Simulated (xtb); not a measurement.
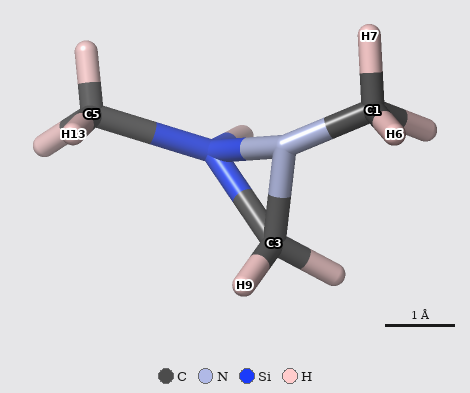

Figure 1. The structure (stick view, seen at a tilt; atoms are numbered from 1 in the order of the input). Bond lengths as drawn: C–H 0.92 to 1.10 Å, C–N 1.43 to 1.48 Å, C–Si 1.87 to 1.88 Å, H–Si 1.46 Å and N–Si 1.72 Å.

## C₃H₉NSi: property calculation

System: C₃H₉NSi.
Method: GFN2-xTB (xtb 6.7.1).

Input file (geo.gen)
```
14 C
 C N Si H
   1  1     -1.47432000      0.05942300      1.55257100
   2  2     -0.36738800      0.16481000      0.65123900
   3  1     -0.38568100      1.12431100     -0.47431500
   4  3      0.21839700     -0.62191700     -0.76410900
   5  1      2.03094800     -1.12709300     -0.65476200
   6  4     -1.47121200      0.91599700      2.23315800
   7  4     -1.37840600     -0.85398500      2.13836300
   8  4     -2.44026100      0.04226400      1.03008500
   9  4      0.25691200      1.98368300     -0.31868100
  10  4     -1.37019300      1.40969000     -0.83297200
  11  4     -0.61645500     -1.45871900     -1.62211000
  12  4      2.12266400     -1.95065400     -0.24914300
  13  4      2.60685300     -0.40659600     -0.08343700
  14  4      2.46553500     -1.19963900     -1.64641200
```

Run on 1 thread of Arm Neoverse N1, 98 GiB of memory available, shared host.

Run as:
```bash
xtb geo.gen --vfukui --molden --cma --gfn 2 > geo.out
```

Log
```
* xtb version 6.7.1
   ID    Z sym.   atoms
    1    6 C      1, 3, 5
    2    7 N      2
    3   14 Si     4
    4    1 H      6-14

           -------------------------------------------------
          |                Calculation Setup                |
           -------------------------------------------------

          program call               : xtb geo.gen --vfukui --molden --cma --gfn 2
          coordinate file            : geo.gen
          omp threads                :                     1

           -------------------------------------------------
          |                 G F N 2 - x T B                 |
           -------------------------------------------------

      * Hamiltonian:
        H0-scaling (s, p, d)           1.850000    2.230000    2.230000
        zeta-weighting                 0.500000
      * Dispersion:
        s8                             2.700000
        a1                             0.520000
        a2                             5.000000
        s9                             5.000000
      * Repulsion:
        kExp                           1.500000    1.000000
        rExp                           1.000000
      * Coulomb:
        alpha                          2.000000
        third order                    shell-resolved
        anisotropic                    true
        a3                             3.000000
        a5                             4.000000
        cn-shift                       1.200000
        cn-exp                         4.000000
        max-rad                        5.000000

          ...................................................
          :                      SETUP                      :
          :.................................................:
          :  # basis functions                  35          :
          :  # atomic orbitals                  34          :
          :  # shells                           20          :
          :  # electrons                        30          :
          :  max. iterations                   250          :
          :  Hamiltonian                  GFN2-xTB          :
          :  restarted?                      false          :
          :  GBSA solvation                  false          :
          :  PC potential                    false          :
          :  electronic temp.          300.0000000     K    :
          :  accuracy                    1.0000000          :
          :  -> integral cutoff          0.2500000E+02      :
          :  -> integral neglect         0.1000000E-07      :
          :  -> SCF convergence          0.1000000E-05 Eh   :
          :  -> wf. convergence          0.1000000E-03 e    :
          :  Broyden damping             0.4000000          :
          :  net charge                          0          :
          :  unpaired electrons                  0          :
          ...................................................

 iter      E             dE          RMSdq      gap      omega  full diag
   1    -15.7800393 -0.157800E+02  0.526E+00    4.68       0.0  T
   2    -15.8295199 -0.494806E-01  0.286E+00    3.69       1.0  T
   3    -15.8188522  0.106677E-01  0.276E+00    4.54       1.0  T
   4    -15.8485049 -0.296527E-01  0.952E-01    4.01       1.0  T
   5    -15.8485340 -0.291297E-04  0.495E-01    4.03       1.0  T
   6    -15.8488494 -0.315337E-03  0.137E-01    3.96       1.0  T
   7    -15.8488742 -0.248060E-04  0.475E-02    3.98       1.0  T
   8    -15.8488774 -0.322064E-05  0.178E-02    3.98       1.5  T
   9    -15.8488777 -0.266972E-06  0.784E-03    3.97       3.4  T
  10    -15.8488777 -0.451929E-07  0.303E-03    3.98       8.8  T
  11    -15.8488777 -0.401547E-07  0.999E-04    3.98      26.8  T
  12    -15.8488777 -0.211928E-09  0.650E-04    3.98      41.1  T

   *** convergence criteria satisfied after 12 iterations ***

         #    Occupation            Energy/Eh            Energy/eV
      -------------------------------------------------------------
         1        2.0000           -0.7367270             -20.0474
       ...           ...                  ...                  ...
         9        2.0000           -0.4723494             -12.8533
        10        2.0000           -0.4666964             -12.6995
        11        2.0000           -0.4557383             -12.4013
        12        2.0000           -0.4202130             -11.4346
        13        2.0000           -0.4023870             -10.9495
        14        2.0000           -0.3759703             -10.2307
        15        2.0000           -0.3372833              -9.1779 (HOMO)
        16                         -0.1911878              -5.2025 (LUMO)
        17                         -0.1382355              -3.7616
        18                         -0.1107573              -3.0139
        19                         -0.1040412              -2.8311
        20                         -0.0512803              -1.3954
       ...                                ...                  ...
        34                          0.7464411              20.3117
      -------------------------------------------------------------
                  HL-Gap            0.1460954 Eh            3.9755 eV
             Fermi-level           -0.2642356 Eh           -7.1902 eV

 SCC (total)                   0 d,  0 h,  0 min,  0.010 sec
 SCC setup                      ...        0 min,  0.000 sec (  0.999%)
 Dispersion                     ...        0 min,  0.000 sec (  0.766%)
 classical contributions        ...        0 min,  0.000 sec (  0.155%)
 integral evaluation            ...        0 min,  0.001 sec ( 12.063%)
 iterations                     ...        0 min,  0.005 sec ( 56.267%)
 molecular gradient             ...        0 min,  0.003 sec ( 28.565%)
 printout                       ...        0 min,  0.000 sec (  1.034%)

         :::::::::::::::::::::::::::::::::::::::::::::::::::::
         ::                     SUMMARY                     ::
         :::::::::::::::::::::::::::::::::::::::::::::::::::::
         :: total energy             -15.594810705009 Eh    ::
         :: gradient norm              0.243327210822 Eh/a0 ::
         :: HOMO-LUMO gap              3.975459063340 eV    ::
         ::.................................................::
         :: SCC energy               -15.848860547722 Eh    ::
         :: -> isotropic ES            0.024735788635 Eh    ::
         :: -> anisotropic ES          0.004363404013 Eh    ::
         :: -> anisotropic XC          0.007986772962 Eh    ::
         :: -> dispersion             -0.007836671352 Eh    ::
         :: repulsion energy           0.254049842713 Eh    ::
         :: add. restraining           0.000000000000 Eh    ::
         :: total charge              -0.000000000000 e     ::
         :::::::::::::::::::::::::::::::::::::::::::::::::::::

Fukui index Calculation

Run single point for reduced species

 iter      E             dE          RMSdq      gap      omega  full diag
   1    -15.8652841 -0.158653E+02  0.502E+00    1.44       0.0  T
   2    -15.9171918 -0.519077E-01  0.465E+00    1.65       1.0  T
   3    -15.9272610 -0.100693E-01  0.318E+00    1.57       1.0  T
   4    -15.9267977  0.463382E-03  0.830E-01    1.71       1.0  T
   5    -15.9290567 -0.225908E-02  0.510E-01    1.66       1.0  T
   6    -15.9291055 -0.487582E-04  0.332E-01    1.66       1.0  T
   7    -15.9292245 -0.119035E-03  0.570E-02    1.64       1.0  T
   8    -15.9292270 -0.242972E-05  0.324E-02    1.64       1.0  T
   9    -15.9292293 -0.232500E-05  0.103E-02    1.64       2.6  T
  10    -15.9292293  0.231983E-07  0.661E-03    1.64       4.0  T
  11    -15.9292293 -0.515919E-07  0.227E-03    1.64      11.8  T
  12    -15.9292293 -0.886608E-08  0.788E-04    1.64      33.9  T
  13    -15.9292293  0.369509E-09  0.574E-04    1.64      46.6  T
     SCC iter.                  ...        0 min,  0.006 sec
     gradient                   ...        0 min,  0.003 sec

Run single point for oxidized species

 iter      E             dE          RMSdq      gap      omega  full diag
   1    -15.3446043 -0.153446E+02  0.241E+00    3.98       0.0  T
   2    -15.3892171 -0.446128E-01  0.282E+00    4.43       1.0  T
   3    -15.3928028 -0.358569E-02  0.237E+00    4.40       1.0  T
   4    -15.3785972  0.142056E-01  0.183E+00    4.61       1.0  T
   5    -15.3937884 -0.151912E-01  0.705E-01    4.57       1.0  T
   6    -15.3945219 -0.733483E-03  0.373E-01    4.58       1.0  T
   7    -15.3945467 -0.248371E-04  0.112E-01    4.57       1.0  T
   8    -15.3945666 -0.198788E-04  0.553E-02    4.59       1.0  T
   9    -15.3945712 -0.452214E-05  0.318E-02    4.58       1.0  T
  10    -15.3945729 -0.175275E-05  0.813E-03    4.58       3.3  T
  11    -15.3945730 -0.557158E-07  0.384E-03    4.58       7.0  T
  12    -15.3945730 -0.161386E-07  0.129E-03    4.58      20.7  T
  13    -15.3945730 -0.306593E-08  0.275E-04    4.58      97.2  T
  14    -15.3945730 -0.760618E-10  0.940E-05    4.58     284.3  T
     SCC iter.                  ...        0 min,  0.005 sec
     gradient                   ...        0 min,  0.003 sec

Fukui functions:
     #        f(+)     f(-)     f(0)
     1C      -0.050   -0.047   -0.048
     2N       0.095    0.150    0.123
     3C      -0.014    0.020    0.003
     4Si      0.282    0.113    0.198
     5C      -0.040   -0.020   -0.030
     6H       0.072    0.097    0.084
     7H       0.048    0.067    0.058
     8H       0.057    0.097    0.077
     9H       0.108    0.113    0.110
    10H       0.110    0.094    0.102
    11H       0.092    0.089    0.091
    12H       0.069    0.070    0.069
    13H       0.091    0.074    0.083
    14H       0.081    0.083    0.082

           -------------------------------------------------
          |                Property Printout                |
           -------------------------------------------------

    * Orbital Energies and Occupations

         #    Occupation            Energy/Eh            Energy/eV
      -------------------------------------------------------------
         1        2.0000           -0.7367270             -20.0474
       ...           ...                  ...                  ...
         3        2.0000           -0.5847017             -15.9105
         4        2.0000           -0.5552984             -15.1104
         5        2.0000           -0.5371848             -14.6175
         6        2.0000           -0.4957990             -13.4914
         7        2.0000           -0.4950919             -13.4721
         8        2.0000           -0.4835371             -13.1577
         9        2.0000           -0.4723494             -12.8533
        10        2.0000           -0.4666964             -12.6995
        11        2.0000           -0.4557383             -12.4013
        12        2.0000           -0.4202130             -11.4346
        13        2.0000           -0.4023870             -10.9495
        14        2.0000           -0.3759703             -10.2307
        15        2.0000           -0.3372833              -9.1779 (HOMO)
        16                         -0.1911878              -5.2025 (LUMO)
        17                         -0.1382355              -3.7616
        18                         -0.1107573              -3.0139
        19                         -0.1040412              -2.8311
        20                         -0.0512803              -1.3954
        21                          0.0315650               0.8589
        22                          0.1563778               4.2553
        23                          0.1641000               4.4654
        24                          0.1867486               5.0817
        25                          0.2026541               5.5145
        26                          0.2129248               5.7940
       ...                                ...                  ...
        34                          0.7464411              20.3117
      -------------------------------------------------------------
                  HL-Gap            0.1460954 Eh            3.9755 eV
             Fermi-level           -0.2642356 Eh           -7.1902 eV

     #   Z          covCN         q      C6AA      α(0)
     1   6          3.688    -0.018    21.085     6.572
     2   7          2.634    -0.268    26.952     7.710
     3   6          3.637    -0.100    22.826     6.874
     4  14          3.501     0.458   101.622    19.505
     5   6          3.657    -0.209    24.980     7.174
     6   1          0.924     0.037     2.494     2.470
     7   1          0.925     0.031     2.574     2.509
     8   1          0.923     0.011     2.867     2.648
     9   1          0.925     0.021     2.719     2.579
    10   1          0.925    -0.006     3.163     2.781
    11   1          0.919    -0.061     4.374     3.271
    12   1          0.931     0.049     2.328     2.386
    13   1          0.925     0.041     2.431     2.438
    14   1          0.925     0.014     2.825     2.628

 Mol. C6AA /au·bohr⁶  :       1978.725437
 Mol. C8AA /au·bohr⁸  :      56359.618127
 Mol. α(0) /au        :         71.545167

Wiberg/Mayer (AO) data.
largest (>0.10) Wiberg bond orders for each atom

 ---------------------------------------------------------------------------
     #   Z sym  total        # sym  WBO       # sym  WBO       # sym  WBO
 ---------------------------------------------------------------------------
     1   6      3.989 --     2      1.037     7      0.983     8      0.977
                             6      0.976
     2   7      3.243 --     4      1.105     1      1.037     3      0.988
     3   6      3.918 --    10      0.991     2      0.988     9      0.981
                             4      0.860
     4  14      3.733 --     2      1.105     5      0.866    11      0.863
                             3      0.860
     5   6      3.981 --    14      0.997    12      0.997    13      0.986
                             4      0.866
     6   1      0.999 --     1      0.976
     7   1      0.999 --     1      0.983
     8   1      1.000 --     1      0.977
     9   1      1.000 --     3      0.981
    10   1      1.000 --     3      0.991
    11   1      0.996 --     4      0.863
    12   1      0.998 --     5      0.997
    13   1      0.998 --     5      0.986
    14   1      1.000 --     5      0.997
 ---------------------------------------------------------------------------

Topologies differ in total number of bonds
Writing topology from bond orders to xtbtopo.mol

MOs/occ written to file <molden.input>

molecular dipole:
                 x           y           z       tot (Debye)
 q only:       -0.318       0.074      -0.357
   full:       -0.292       0.110      -0.390       1.268
molecular quadrupole (traceless):
                xx          xy          yy          xz          yz          zz
 q only:       -0.145       1.428       0.121       0.465      -0.079       0.024
  q+dip:        0.789      -0.118      -1.751       0.328      -0.087       0.962
   full:        1.972      -0.284      -1.177      -0.223      -0.655      -0.795

           -------------------------------------------------
          | TOTAL ENERGY              -15.594810705009 Eh   |
          | GRADIENT NORM               0.243327210822 Eh/α |
          | HOMO-LUMO GAP               3.975459063340 eV   |
           -------------------------------------------------

------------------------------------------------------------------------
------------------------------------------------------------------------
 total:
 *  cpu-time:     0 d,  0 h,  0 min,  0.040 sec
 * ratio c/w:     0.999 speedup
 SCF:
 *  cpu-time:     0 d,  0 h,  0 min,  0.010 sec
 * ratio c/w:     1.000 speedup
```

Standard error
```
normal termination of xtb
```

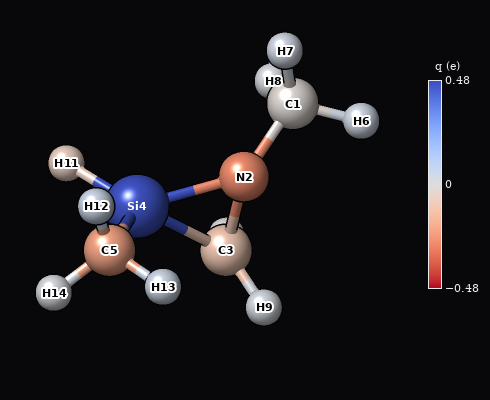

Figure 2. Mulliken charges, as the colour of each atom (ball-and-stick view, seen at a tilt; atoms are numbered from 1 in the order of the input). By element: C −0.21 to −0.02, N −0.27, Si +0.46 and H −0.06 to +0.05 e.

Key numbers

```json
{"quantity": "outcome", "value": "converged"}
{"quantity": "electrons treated", "value": "30"}
{"quantity": "total energy", "value": "−15.594811 hartree"}
{"quantity": "dispersion energy", "value": "−0.007837 hartree"}
{"quantity": "basis functions", "value": "35"}
{"quantity": "HOMO", "value": "−9.18 eV"}
{"quantity": "LUMO", "value": "−5.20 eV"}
{"quantity": "dipole moment", "value": "1.27 D"}
{"quantity": "peak memory", "value": "0.072 GiB"}
```
